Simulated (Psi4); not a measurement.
**SbClF (SMILES [F][Sb][Cl]) at UB2PLYP/def2-SVP (core potential, density fitting for correlation)**

What is the vertical ionisation energy of SbClF at UB2PLYP/def2-SVP (core potential, density fitting for correlation)? 

The calculation is run with Psi4 1.11.

4 further runs of the same task are left out: 3 that didn't finish, 1 set aside as unsound or not needed.

### 1 Starting point

SbClF: 3 atoms, total charge 0, spin state doublet. SMILES: `[F][Sb][Cl]`. The coordinates come from a PBE0-D4/def2-TZVP relaxation.

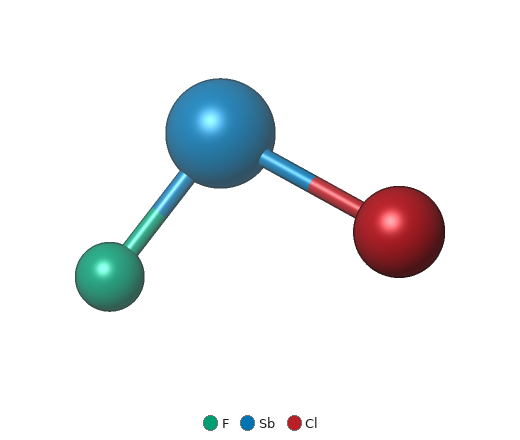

The structure, seen from a chosen angle (fluorine teal, antimony blue, chlorine red).

### 2 A single-point energy at UB2PLYP/def2-SVP (core potential, density fitting for correlation)

The input, clfsb.dat:

```
memory 1600 MB

molecule m {
  0 2
  F     -0.878700     1.231800    -0.347600
  Sb    -0.600900    -0.658300    -0.367200
  Cl     1.468700    -0.638200     0.701500
  symmetry c1
  no_reorient
  no_com
}

set {
  basis def2-SVP
  reference uks
  puream true
  e_convergence 1e-09
  d_convergence 1e-08
  scf_type pk
  dft_radial_points 99
  dft_spherical_points 590
  num_frozen_docc 10
  maxiter 200
}

energy_value, wavefunction = energy('b2plyp', return_wfn=True)
print_variables()
```

Run with:

```
$ psi4 -i clfsb.dat -o clfsb.out -n 1
```

clfsb.out:

```text
[...]
    !!!  WARNING: ECP capability is in beta. Please check occupations closely.  !!!
[...]
  Running in c1 symmetry.
[...]
  Nuclear repulsion =  171.629092797369253
[...]
  Multiplicity = 2
[...]
  Nalpha       = 25
  Nbeta        = 24
[...]
    Number of basis functions: 58
[...]
   @UKS iter   1:  -799.38996005381296   -2.09041e+00   7.77260e-03 ADIIS/DIIS
[...]
   @UKS iter  13:  -799.47079700651932   -3.97904e-12   8.19807e-09 DIIS
[...]
   @S^2 Observed:                7.551818940E-01
[...]
    Orbital Energies [Eh]
    ---------------------
    Alpha Occupied:
       1A   -102.874107     2A    -25.320673     3A     -9.907561
       4A     -7.552254     5A     -7.548479     6A     -7.547393
       7A     -6.114889     8A     -4.278080     9A     -4.274578
      10A     -4.274249    11A     -1.507764    12A     -1.499419
      13A     -1.496263    14A     -1.494284    15A     -1.492865
      16A     -1.272035    17A     -0.928019    18A     -0.652091
      19A     -0.502185    20A     -0.498701    21A     -0.486497
      22A     -0.400735    23A     -0.394269    24A     -0.378113
      25A     -0.261186
    Alpha Virtual:
[...]
  @UKS Final Energy:  -799.47079700651932
   => Energetics <=
    Nuclear Repulsion Energy =            171.6290927973692533
    One-Electron Energy =               -1536.9014736602946414
    Two-Electron Energy =                 593.6392299680691167
    DFT Exchange-Correlation Energy =     -27.8376461116631546
    Empirical Dispersion Energy =           0.0000000000000000
    VV10 Nonlocal Energy =                  0.0000000000000000
    Total Energy =                       -799.4707970065193194
[...]
 Multipole Moments:
 ------------------------------------------------------------------------------------
     Multipole            Electronic (a.u.)      Nuclear  (a.u.)        Total (a.u.)
 ------------------------------------------------------------------------------------
 L = 1.  Multiply by 2.5417464519 to convert [e a0] to [Debye]
 Dipole X            :         -6.7447124            6.1206339           -0.6240785
 Dipole Y            :         27.1419727          -28.1646671           -1.0226944
 Dipole Z            :         -1.0740758            0.6642387           -0.4098371
 Magnitude           :                                                    1.2662323
[...]
```

It took 17 s on 1 thread of Intel Xeon at 2.50GHz (Skylake/Cascade Lake), shared host; peak memory 0.45 GiB.

### 3 The singlet cation at the same level

The input, clfsb.xyz:

```xyz
3
ClFSb
F     -0.878700     1.231800    -0.347600
Sb    -0.600900    -0.658300    -0.367200
Cl     1.468700    -0.638200     0.701500
```

The input, clfsb_ase.py:

```python
import numpy as np
from ase.calculators.psi4 import Psi4
from ase.io import read

mol = read('clfsb.xyz')
calc = Psi4(atoms=mol, method='b2plyp', basis='def2-SVP', memory='1600MB', num_threads=1, charge=1, multiplicity=1, label='clfsb')
calc.psi4.set_options({'puream': True, 'e_convergence': 1e-09, 'd_convergence': 1e-08, 'scf_type': 'pk', 'dft_radial_points': 99, 'dft_spherical_points': 590, 'num_frozen_docc': 10})
mol.calc = calc

print(f'energy: {mol.get_potential_energy():.6f} eV')
```

Run with:

```
$ python clfsb_ase.py
```

clfsb.dat:

```text
[...]
    !!!  WARNING: ECP capability is in beta. Please check occupations closely.  !!!
[...]
  Running in c1 symmetry.
[...]
  Nuclear repulsion =  171.629092797369253
[...]
  Multiplicity = 1
[...]
  Nalpha       = 24
  Nbeta        = 24
[...]
    Number of basis functions: 58
[...]
   @RKS iter   1:  -799.06339966164785   -1.75037e+00   7.84619e-03 DIIS/ADIIS
[...]
   @RKS iter  12:  -799.16018683322500   -1.25056e-12   3.23353e-09 DIIS
[...]
    Orbital Energies [Eh]
    ---------------------
    Doubly Occupied:
       1A   -103.128219     2A    -25.573121     3A    -10.159653
       4A     -7.804480     5A     -7.800205     6A     -7.798415
       7A     -6.416678     8A     -4.582506     9A     -4.576347
      10A     -4.572532    11A     -1.805388    12A     -1.800388
      13A     -1.798091    14A     -1.796828    15A     -1.790945
      16A     -1.515462    17A     -1.167076    18A     -0.896255
      19A     -0.738746    20A     -0.727370    21A     -0.726788
      22A     -0.632164    23A     -0.619820    24A     -0.609583
[...]
  @RKS Final Energy:  -799.16018683322500
   => Energetics <=
    Nuclear Repulsion Energy =            171.6290927973692533
    One-Electron Energy =               -1523.8261085039698628
    Two-Electron Energy =                 580.7096039704979376
    DFT Exchange-Correlation Energy =     -27.6727750971222299
    Empirical Dispersion Energy =           0.0000000000000000
    VV10 Nonlocal Energy =                  0.0000000000000000
    Total Energy =                       -799.1601868332249978
[...]
 Multipole Moments:
 ------------------------------------------------------------------------------------
     Multipole            Electronic (a.u.)      Nuclear  (a.u.)        Total (a.u.)
 ------------------------------------------------------------------------------------
 L = 1.  Multiply by 2.5417464519 to convert [e a0] to [Debye]
 Dipole X            :        -26.8432922           26.2348603           -0.6084318
 Dipole Y            :        -14.6645096           13.4052449           -1.2592646
 Dipole Z            :        -15.1021186           14.6799694           -0.4221493
 Magnitude           :                                                    1.4608719
[...]
```

The script printed:

```text
energy: -21750.162650 eV
```

It took 11 s on 1 thread of Intel Xeon at 2.50GHz (Skylake/Cascade Lake), shared host; peak memory 0.46 GiB.

### 4 Outcome

Level: UB2PLYP/def2-SVP (core potential, density fitting for correlation), 10 core orbitals frozen.

| quantity | value |
| --- | --- |
| doublet SbClF: total energy | -799.60729 Eh |
| doublet SbClF: HOMO energy (SCF part's orbitals) (highest over α and β) | -7.11 eV |
| doublet SbClF: LUMO energy (SCF part's orbitals) (lowest over α and β) | -1.94 eV |
| doublet SbClF: ⟨S²⟩ | 0.755 |
| singlet cation: total energy | -799.30374 Eh |
| singlet cation: HOMO energy (SCF part's orbitals) | -16.59 eV |
| singlet cation: LUMO energy (SCF part's orbitals) | -9.75 eV |
| singlet cation: HOMO–LUMO gap (SCF part's orbitals) | 6.83 eV |
| vertical ionisation energy (to the singlet cation) | 8.260 eV |

In words: The vertical ionisation energy comes to 8.26 eV (797 kJ/mol). Only the singlet of the ionised species was computed; a triplet could lie lower.
